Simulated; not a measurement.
## Electronic structure of CH6BGa in real space

Input

```
crystal:
  periodic: [false, false, false]
  atoms:
    - symbol: C
      position_ang: [-3.264499, 1.642449, 1.697836]
    - symbol: B
      position_ang: [-2.008876, 1.033012, 0.924266]
    - symbol: Ga
      position_ang: [-0.266491, 0.187695, -0.149959]
    - symbol: H
      position_ang: [-3.015817, 2.606046, 2.172565]
    - symbol: H
      position_ang: [-3.616438, 0.963349, 2.491998]
    - symbol: H
      position_ang: [-4.111331, 1.819140, 1.014181]
    - symbol: H
      position_ang: [-2.215836, -0.081413, 0.349203]
    - symbol: H
      position_ang: [-1.544001, 1.758872, -0.009877]
    - symbol: H
      position_ang: [-0.988524, 0.801196, 1.645752]
basis:
  gaussian: {orbitals: def2-TZVPD}
hamiltonian: {xc: pbe0}
output: {forces: true, orbitals: {seedname: orbitals}}
```

Command:

```sh
dft run input.yaml --threads 2 --pin off --max-ram 4350MiB --events-out events.jsonl --progress --plain --runs-dir runs
```

Geometry: B3LYP-D3(BJ)/def2-SVP.

Computed with isolated molecule in a Gaussian basis; Kohn-Sham density functional theory, functional PBE0.

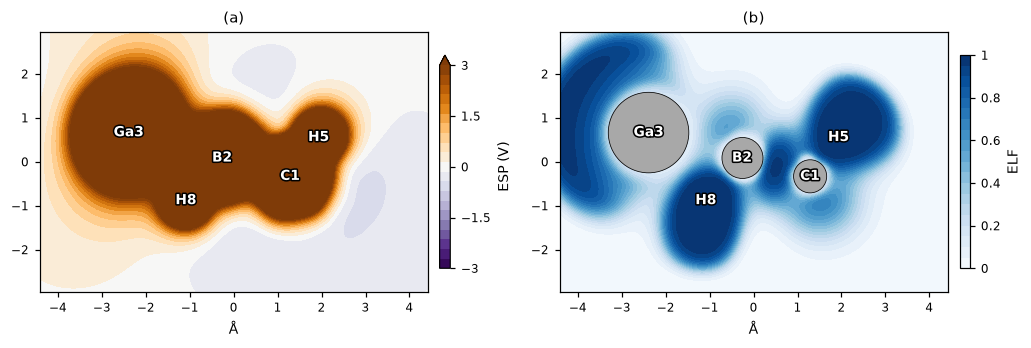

Figure 1. (a) molecular electrostatic potential; (b) ELF on the plane of atoms Ga3, B2 and H8. Grey discs cover the atomic cores in the ELF map.

Q: Interpret the plot.

A: The section cuts through C, B, Ga and H sites. C–B (1.60 Å): the ELF peaks at about 0.95 between the atoms; a covalent bond. Ga–B (2.21 Å): the ELF is about 0.20 at the midpoint. C–H (1.10 Å): the ELF climbs to about 1 towards the hydrogen, as it does in any bond to H (a covalent bond by its length). B–H (1.27 Å): the ELF climbs to about 1 towards the hydrogen. In this plane, outside the dense part of the molecule, the potential is most negative (−0.5 V) near C1.

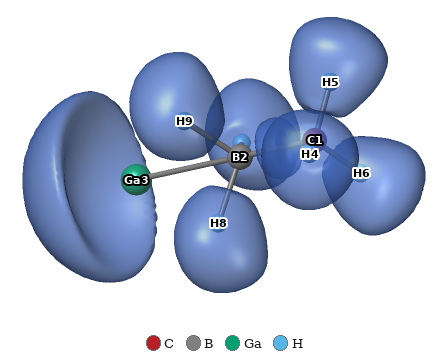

Figure 2. Isosurface of the ELF at 0.8 (blue), seen at a tilt. Core shells and regions of very low density are left out.

Q: Identify the bonds, lone pairs and shells in this picture.

A: At this value the surface marks out one region between bonded B–C atoms (shared pairs), six regions around hydrogen nuclei and one lobe on Ga, pointing away from the bonds (lone pairs).

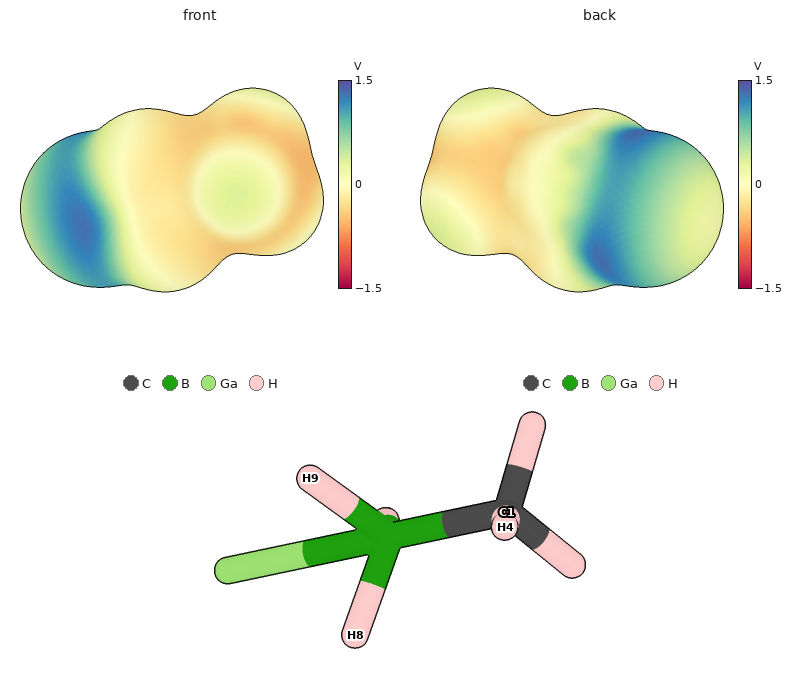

Figure 3. The electrostatic potential painted on the density surface at 0.002 e/bohr³, seen from the front and from behind; the colour scale runs from red (negative) to blue (positive). The bare structure is drawn below in the same view.

Q: Where is the surface potential most negative and most positive?

A: The most negative region (about −0.5 V, or −12 kcal/mol for a unit charge) lies over C1, the most positive (about +1.3 V, or +30 kcal/mol for a unit charge) over Ga3.

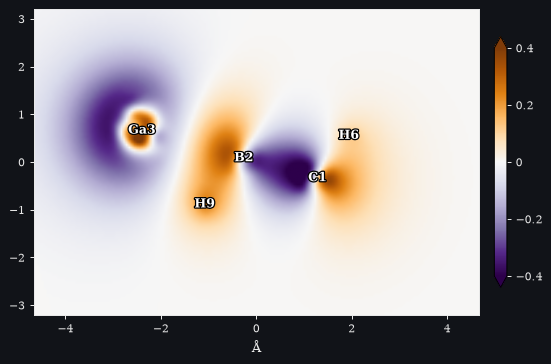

Figure 4. The HOMO on the plane of atoms Ga3, B2 and H9 (values in Å⁻³ᐟ²; the overall sign is arbitrary).

Q: What is the character of this orbital?

A: By Hirshfeld shares it lies mainly on Ga3 (about 65 %), C1 (about 10 %) and B2 (about 10 %). Its energy is −7.39 eV.

Cost: the run behind this (9 atoms in its input) took 5.1 s on 2 threads of Arm Neoverse V1. The host was shared with other jobs. The program was a development build.
